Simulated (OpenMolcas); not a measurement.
# Spin-orbit calculation, with input and output: NO (part 2 of 3)

NO, multiplicity 2, SMILES [N]=O; CASSCF/ANO-R1, sfX2C (OpenMolcas 26.06). The geometry comes from this level: PBE0-D4/def2-TZVP.

Geometry of the input (Å):
```
N  -0.4836  0.1770  -0.2440
O  0.4836  -0.1770  0.2440
```

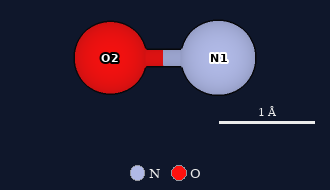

**Figure 1.** The structure as given in the input (ball-and-stick view, seen on its broad side; atoms are numbered from 1 in the order of the input).

### Output, continued
```
     1 N1     1s        -0.0025    0.9999   -0.0081   -0.0158   -0.0000   -0.0000    0.0495   -0.0000   -0.0000   -0.0597
     2 N1     2s        -0.0073   -0.0259   -0.3065   -0.8374   -0.0000   -0.0000    0.0583    0.0000   -0.0000   -0.6134
     3 N1     3s        -0.0008   -0.0010   -0.0158   -0.0015    0.0000   -0.0000    0.0469   -0.0000    0.0000    0.0679
     4 N1     2px        0.0007    0.0108    0.0292    0.2608   -0.1997    0.1642   -0.4779    0.3294   -0.3314   -0.8077
     5 N1     3px       -0.0003   -0.0001    0.0065    0.0374   -0.0043    0.0008    0.0449   -0.0155   -0.0406    0.1158
     6 N1     2py       -0.0002   -0.0040   -0.0107   -0.0955    0.0837    0.4371    0.1750   -0.1381   -0.8821    0.2957
     7 N1     3py        0.0001    0.0000   -0.0024   -0.0137    0.0018    0.0022   -0.0165    0.0065   -0.1081   -0.0424
     8 N1     2pz        0.0003    0.0055    0.0147    0.1316    0.4566   -0.0083   -0.2411   -0.7531    0.0168   -0.4075
     9 N1     3pz       -0.0002   -0.0001    0.0033    0.0188    0.0097   -0.0000    0.0227    0.0353    0.0021    0.0584
    10 N1     3d2-       0.0005   -0.0004    0.0084   -0.0090    0.0138    0.0299    0.0249   -0.0086    0.0027   -0.0016
    11 N1     3d1-       0.0002   -0.0003    0.0038   -0.0045   -0.0110    0.0177    0.0122    0.0068    0.0016    0.0028
    12 N1     3d0        0.0002   -0.0004    0.0031   -0.0044    0.0351   -0.0006    0.0113   -0.0218   -0.0001    0.0082
    13 N1     3d1+      -0.0007    0.0007   -0.0105    0.0123    0.0313    0.0059   -0.0334   -0.0195    0.0005   -0.0067
    14 N1     3d2+      -0.0006    0.0005   -0.0099    0.0106   -0.0149    0.0257   -0.0294    0.0092    0.0023    0.0016
    15 O2     1s         0.9995    0.0019   -0.0291    0.0124    0.0000   -0.0000    0.0419    0.0000    0.0000    0.0772
    16 O2     2s        -0.0355   -0.0109   -0.8522    0.3293    0.0000   -0.0000    0.0036    0.0000    0.0000    0.6670
    17 O2     3s        -0.0012   -0.0014   -0.0213   -0.0311   -0.0000   -0.0000    0.0814   -0.0000   -0.0000   -0.0220
    18 O2     2px       -0.0125   -0.0018   -0.1988    0.1816   -0.2826    0.2643    0.5581   -0.2825    0.2535   -0.7307
    19 O2     3px       -0.0004    0.0005   -0.0251    0.0185   -0.0131    0.0120   -0.0317    0.0468    0.0374    0.1560
    20 O2     2py        0.0046    0.0007    0.0728   -0.0665    0.1184    0.7035   -0.2043    0.1184    0.6749    0.2675
    21 O2     3py        0.0001   -0.0002    0.0092   -0.0068    0.0055    0.0319    0.0116   -0.0196    0.0996   -0.0571
    22 O2     2pz       -0.0063   -0.0009   -0.1003    0.0916    0.6461   -0.0134    0.2816    0.6459   -0.0128   -0.3686
    23 O2     3pz       -0.0002    0.0003   -0.0127    0.0093    0.0300   -0.0006   -0.0160   -0.1070   -0.0019    0.0787
    24 O2     3d2-      -0.0002    0.0003    0.0007    0.0095   -0.0106   -0.0233    0.0209    0.0029    0.0081    0.0121
    25 O2     3d1-      -0.0002    0.0001    0.0002    0.0045    0.0084   -0.0138    0.0101   -0.0023    0.0048    0.0079
    26 O2     3d0       -0.0002    0.0002   -0.0000    0.0038   -0.0269    0.0004    0.0092    0.0075   -0.0002    0.0104
    27 O2     3d1+       0.0004   -0.0004   -0.0006   -0.0123   -0.0240   -0.0046   -0.0277    0.0067    0.0016   -0.0210
    28 O2     3d2+       0.0003   -0.0003   -0.0008   -0.0113    0.0114   -0.0200   -0.0246   -0.0032    0.0070   -0.0144

      Orbital                11
      Energy             0.1488
      Occ. No.           0.0000

     1 N1     1s         0.0360
     2 N1     2s         0.3461
     3 N1     3s         1.5397
     4 N1     2px        0.1578
     5 N1     3px        0.0219
     6 N1     2py       -0.0578
     7 N1     3py       -0.0080
     8 N1     2pz        0.0796
     9 N1     3pz        0.0110
    10 N1     3d2-       0.0039
    11 N1     3d1-       0.0020
    12 N1     3d0        0.0021
    13 N1     3d1+      -0.0056
    14 N1     3d2+      -0.0046
    15 O2     1s        -0.0566
    16 O2     2s        -0.5045
    17 O2     3s        -0.7499
    18 O2     2px       -0.0736
    19 O2     3px       -0.0354
    20 O2     2py        0.0269
    21 O2     3py        0.0130
    22 O2     2pz       -0.0371
    23 O2     3pz       -0.0179
    24 O2     3d2-       0.0001
    25 O2     3d1-       0.0002
    26 O2     3d0        0.0004
    27 O2     3d1+      -0.0005
    28 O2     3d2+      -0.0002
--

      Von Neumann Entropy (Root   1) =  0.84627

      Mulliken population analysis for root number:  1
      -----------------------------------------------

++    Molecular charges:
      ------------------

      Mulliken charges per centre and basis function type
      ---------------------------------------------------

                N1      O2
      1s       2.0004  2.0003
      2s       1.6783  1.7457
      2px      1.0490  1.3348
      2pz      0.7907  1.2288
      2py      1.2875  1.6059
      3s       0.0256  0.0592
      3px      0.0224  0.0174
      3pz      0.0097  0.0178
      3py     -0.0068 -0.0093
      3d2+     0.0218  0.0127
      3d1+     0.0238  0.0136
      3d0      0.0154  0.0081
      3d1-     0.0076  0.0044
      3d2-     0.0222  0.0129
      Total    6.9476  8.0524

      N-E      0.0524 -0.0524

      Total electronic charge=   15.000000

      Total            charge=   -0.000000
--

      Expectation values of various properties for root number:  1
      -----------------------------------------------------------

++    Molecular properties:
      ---------------------

      Charge (e):
                      =   -0.0000
      Dipole Moment (debye):
      Origin of the operator (angstrom)=    0.0321   -0.0118    0.0162
                   X=  1.4517E-01               Y= -5.3139E-02               Z=  7.3238E-02           Total=  1.7106E-01
      Quadrupole Moment (debye*angstrom):
      Origin of the operator (angstrom)=    0.0321   -0.0118    0.0162
                  XX= -1.0756E+01              XY=  4.0322E-02              XZ= -5.3925E-01              YY= -1.0633E+01
                  YZ=  2.1790E-01              ZZ= -9.8162E+00
      In traceless form (debye*angstrom)
                  XX= -5.3189E-01              XY=  6.0483E-02              XZ= -8.0887E-01              YY= -3.4643E-01
                  YZ=  3.2684E-01              ZZ=  8.7832E-01
--

      Mulliken spin population analysis for root number:  1
      ---------------------------------------------------

++    Molecular charges:
      ------------------

      Mulliken spin population per centre and basis function type
      ---------------------------------------------------

                N1      O2
      1s       0.0000  0.0000
      2s       0.0132  0.0051
      2px      0.0822  0.0300
      2pz      0.0159 -0.0186
      2py      0.5997  0.2997
      3s       0.0002  0.0001
      3px     -0.0006 -0.0016
      3pz      0.0001  0.0011
      3py     -0.0103 -0.0218
      3d2+     0.0005  0.0013
      3d1+     0.0000  0.0003
      3d0     -0.0000  0.0001
      3d1-     0.0002  0.0006
      3d2-     0.0006  0.0017
      Total    0.7018  0.2982

      Total electronic spin=    1.000000
--

      LoProp population analysis for root number:  1
      -----------------------------------------------

++    LoProp analysis:
      ----------------

++    Static properties:
      ------------------

      LoProp Charges per center

                   N1       O2
      Nuclear      7.0000   8.0000
      Electronic  -6.9818  -8.0182

      Total        0.0182  -0.0182
--

      Natural Bond Order analysis for root number:  1

++    Natural Bond Order analysis
      ---------------------------
      Based on LoProp computed density
      -------------------------------------------------------------------------------------
      Atom A       Atom B       Bond Order
        N1           O2             0.740
      -------------------------------------------------------------------------------------
      NBO located      1.479 electrons involved in    1 bonds.
      NBO located      1.002 non-bonded electrons on atom N1
      NBO located      1.020 non-bonded electrons on atom O2
      NBO located      0.959 non-bonded electrons on atom O2
      NBO located      0.903 non-bonded electrons on atom O2
      The remaining    2.705 electrons are to be considered as diffuse
--

--

      Average orbitals are written to the RASORB file
      Natural orbitals for root   1 are written to the RASORB.1 file
      Spin density orbitals for root   1 are written to the SPDORB.1 file

--- Stop Module: rasscf /rc=_RC_ALL_IS_WELL_ ---

>>> COPY step4.JobIph JOB001

--- Start Module: rasscf ---

                                              &RASSCF

                       available to each process: 1.9 GB of memory, 1 thread

      Header of the ONEINT file:
      --------------------------

      OrdInt status: non-squared

      Cartesian coordinates in angstrom:
      -----------------------------------------------------
      No.  Label        X            Y            Z
      -----------------------------------------------------
       1   N1        -0.48362000   0.17703000  -0.24399000
       2   O2         0.48362000  -0.17703000   0.24399000
      -----------------------------------------------------
      Nuclear repulsion energy =   26.00031059

++    Wave function specifications:
      -----------------------------

      Number of closed shell electrons           4
      Number of electrons in active shells      11
      Max number of holes in RAS1 space          0
      Max nr of electrons in RAS3 space          0
      Number of inactive orbitals                2
      Number of active orbitals                  8
      Number of secondary orbitals              18
      Spin quantum number                      1.5
      State symmetry                             1
--

++    Orbital specifications:
      -----------------------

      Symmetry species                           1
                                                 a
      Frozen orbitals                            0
      Inactive orbitals                          2
      Active orbitals                            8
      RAS1 orbitals                              0
      RAS2 orbitals                              8
      RAS3 orbitals                              0
      Secondary orbitals                        18
      Deleted orbitals                           0
      Number of basis functions                 28
--

++    CI expansion specifications:
      ----------------------------

      Number of CSFs                           504
      Number of determinants                   560
      Number of root(s) required                 1
      Root chosen for geometry opt.              1
      CI root used                               1

      highest root included in the CI            1
      max. size of the explicit Hamiltonian    200
--

++    Optimization specifications:
      ----------------------------

      RASSCF algorithm: Conventional
      Maximum number of macro iterations       200
      Maximum number of SX iterations          100
      Threshold for RASSCF energy            1.000E-08
      Threshold for max MO rotation          1.000E-01
      Threshold for max BLB element          1.000E-04
      Level shift parameter                  5.000E-01
      Make Quasi-Newton update
--

      The MO-coefficients are taken from the file:
      step2.RasOrb
      Title: RASSCF average (pseudo-natural) orbitals

      Total molecular charge    0.00

      ************************************************************************************************************************
      *                                            Wave function control section                                             *
      ************************************************************************************************************************

                                         RASSCF iterations: Energy and convergence statistics
                                         ----------------------------------------------------

          iter iter root      energy       change     param      element    value   shift minimum  type update hh:mm:ss
 Nr of preliminary CI iterations:   4
        1   1    7    1  -129.16015046    0.00E+00  -1.44E-01*   8  16 1 -2.13E-01*  0.39   0.00    SX    NO    0:00:00
        2   3    8    1  -129.20518368   -4.50E-02* -3.21E-02    8  16 1 -4.74E-02*  0.30   0.00    SX    NO    0:00:00
        3   1    8    1  -129.20794618   -2.76E-03*  8.63E-03    8  16 1 -1.29E-02*  0.29   0.00    SX    NO    0:00:00
        4   3    7    1  -129.20817084   -2.25E-04*  2.64E-03    8  16 1 -3.94E-03*  0.29   0.00    SX    NO    0:00:00
        5   3    7    1  -129.20819811   -2.73E-05*  1.48E-03    8  16 1 -1.26E-03*  0.29   1.57    LS   YES    0:00:00
        6   3    6    1  -129.20820222   -4.11E-06* -4.50E-04    6  14 1  3.15E-04*  0.29   1.01    QN   YES    0:00:00
        7   3    6    1  -129.20820263   -4.13E-07* -2.24E-04    6  14 1  1.10E-04*  0.29   1.50    LS   YES    0:00:00
        8   3    5    1  -129.20820268   -5.16E-08*  9.86E-05    2  10 1 -8.60E-05   0.29   1.00    QN   YES    0:00:00
        9   1    5    1  -129.20820270   -1.28E-08*  6.61E-05    7  11 1 -2.13E-05   0.29   1.59    QN   YES    0:00:00
       10   1    4    1  -129.20820270   -2.50E-09   4.64E-06    2  10 1  4.44E-06   0.29   1.04    QN   YES    0:00:00
      Convergence after 10 iterations
       11   1    4    1  -129.20820270   -4.20E-11   4.64E-06    2  10 1  9.36E-07   0.29   1.04    QN   YES    0:00:00

      ************************************************************************************************************************
                                                      Wave function printout:
                       occupation of active orbitals, and spin coupling of open shells (u,d: Spin up or down)
      ************************************************************************************************************************

      Note: transformation to natural orbitals
      has been made, which may change the order of the CSFs.

      printout of CI-coefficients larger than  0.05 for root  1
      energy=    -129.208203
      conf/sym  11111111     Coeff  Weight
            21  22u22uu0   0.99078 0.98164
            36  22u20uu2  -0.06690 0.00448
           118  22uudu2u  -0.05549 0.00308
           123  22uuuu2d   0.05918 0.00350

      Natural orbitals and occupation numbers for root  1
      sym 1:   1.998662   1.995206   1.001589   1.992323   1.982453   0.999183   1.007344   0.023241
```

Cost: the OpenMolcas run behind this (2 atoms in its input) needed 3.6 s on one thread of Arm Neoverse V2. Launch command: `pymolcas step4.inp > step4.log`. The host was shared, so the time is rough.
